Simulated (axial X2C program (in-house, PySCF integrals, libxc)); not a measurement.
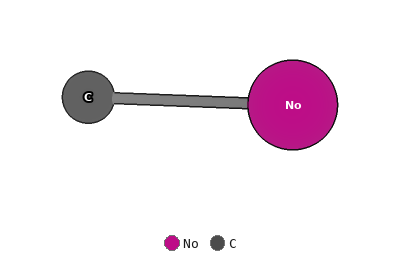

Fig. 1: The molecule at the reference distance of 2.220 Å.

# Relativistic diatomic calculation for NoC⁺

- system: NoC⁺. The reference is closed-shell NoC²⁺; the roots are the vertical energy changes on adding an electron to it, which gives states of NoC⁺. The distance is the PBE0 minimum at charge 1.
- method: EOM-EA-CCSD, two-component X2C with atomic mean-field Coulomb and Gaunt terms, No dyall-cv3z, C dyall-av3z (cores contracted) (axial X2C program (in-house, PySCF integrals, libxc))

### Log
```
two-component X2C + atomic mean field  HF
basis functions 276  fitting functions 1268  grid points 5080
iter        total energy     max residual
   1     -36716.850882045     2.39e+00
   2     -36716.905815808     1.90e-02
   3     -36716.907285921     3.65e-01
   4     -36716.911657137     4.73e-02
   5     -36716.911940180     3.74e-03
   6     -36716.912127235     2.06e-02
   7     -36716.912225436     1.53e-02
   8     -36716.912326782     3.01e-03
   9     -36716.912369202     4.00e-03
  10     -36716.912381760     2.86e-03
  11     -36716.912384040     5.77e-04
  12     -36716.912384392     1.44e-04
  13     -36716.912384431     1.16e-04
  14     -36716.912384437     1.94e-05
  15     -36716.912384438     9.42e-06
  16     -36716.912384438     6.04e-06
  17     -36716.912384438     8.64e-07
converged
one-electron -49876.07068508  Coulomb 13646.43195905  exact exchange -588.84721085  xc functional 0.00000000  nuclear repulsion 145.88128517  atomic mean-field constant -44.30773273
correlated 18  virtual 360  natural virtual 84  E(MP2) -0.753942354  MP2 remainder -0.125821063
iter   CCSD correlation   residual
   1     -0.564841371   2.00e-01
   2     -0.591781070   1.16e-01
   3     -0.600873954   8.78e-02
   4     -0.602904652   6.60e-02
   5     -0.607626664   4.96e-02
   6     -0.610724236   2.53e-02
   7     -0.611068030   1.28e-02
   8     -0.611056477   8.37e-03
   9     -0.611399637   6.79e-03
  10     -0.611438134   5.49e-03
  11     -0.611556344   3.99e-03
  12     -0.611581201   2.86e-03
  13     -0.611618652   1.73e-03
  14     -0.611627881   1.18e-03
  15     -0.611607501   9.61e-04
  16     -0.611606217   7.75e-04
  17     -0.611589060   6.29e-04
  18     -0.611572394   5.15e-04
  19     -0.611570038   4.11e-04
  20     -0.611566680   3.17e-04
  21     -0.611571019   2.44e-04
  22     -0.611579584   1.91e-04
  23     -0.611582288   1.33e-04
  24     -0.611585129   9.38e-05
  25     -0.611585248   7.36e-05
  26     -0.611584526   6.02e-05
  27     -0.611584178   4.90e-05
  28     -0.611583497   3.94e-05
  29     -0.611583048   3.17e-05
  30     -0.611582989   2.53e-05
  31     -0.611582747   2.04e-05
  32     -0.611582530   1.78e-05
  33     -0.611582261   1.59e-05
  34     -0.611581882   1.41e-05
  35     -0.611581465   1.21e-05
  36     -0.611581255   9.61e-06
  37     -0.611581158   7.59e-06
  38     -0.611581222   6.00e-06
  39     -0.611581298   4.67e-06
  40     -0.611581358   3.64e-06
  41     -0.611581423   2.78e-06
  42     -0.611581467   2.16e-06
  43     -0.611581491   1.68e-06
  44     -0.611581515   1.36e-06
  45     -0.611581530   1.21e-06
(T) -0.015963693259489674  T1 0.0163  D1 0.0366  max T2 0.247
EOM-EA-CCSD roots
2*Omega      energy/Eh   energy/eV  one-particle weight
    1      -0.45845792    -12.4753      0.827
    1      -0.40143670    -10.9236      0.420
    1      -0.39046334    -10.6250      0.315
    1      -0.36509456     -9.9347      0.011
    1      -0.34601647     -9.4156      0.013
    3      -0.46223419    -12.5780      0.802
    3      -0.38182237    -10.3899      0.056
    3      -0.36568723     -9.9509      0.017
    3      -0.33977342     -9.2457      0.001
    5      -0.36505414     -9.9336      0.000
    5      -0.31128125     -8.4704      0.017
    7      -0.23580786     -6.4167      0.000
```

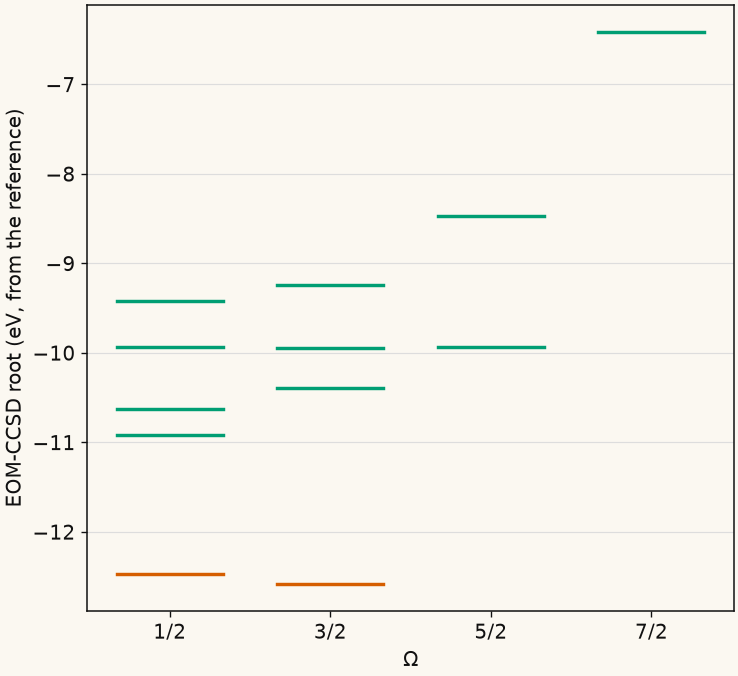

Fig. 2: EOM-CCSD roots by Ω at 2.22 Å; roots whose one-particle weight is under 0.8 have the second colour. The lowest has Ω = 3/2 and lies at −12.578 eV, with one-particle weight 0.80. 10 of the 12 roots are less well described at this level.

### Input file
```
{"zs": [102, 6], "q": 1, "bas": ["dyall-cv3z", "dyall-av3z"], "r0": 2.43, "eom": "ea", "thr": -1.0, "nmax": 92, "grid": [1, 0.96, 1.045, 0.92, 1.09, 1.15]}
```

The line is the task of a batch: nuclear charges, charge, bases, a first guess of the distance and further settings. This report covers the levels named above. The log is that of the reference distance 2.22 Å.

The run was one of a batch that the task file lists, launched with:
```bash
python <driver script> task.json out
```

### Results in brief

- outcome: converged
- HF energy of the reference NoC²⁺: −36716.91238 hartree
- MP2 energy of the reference NoC²⁺: −36717.66633 hartree
- CCSD energy of the reference NoC²⁺ (with the MP2 share of the virtual spinors left out of the coupled-cluster step): −36717.64979 hartree
- CCSD(T) energy of the reference NoC²⁺: −36717.66575 hartree
- T1 diagnostic (spinor form; for a closed shell √2 times the usual value): 0.016
- hardware: 1 thread of Arm Neoverse V1, 24 GiB of memory available, shared host
- wall time: 54 s
- peak memory: 1.1 GiB
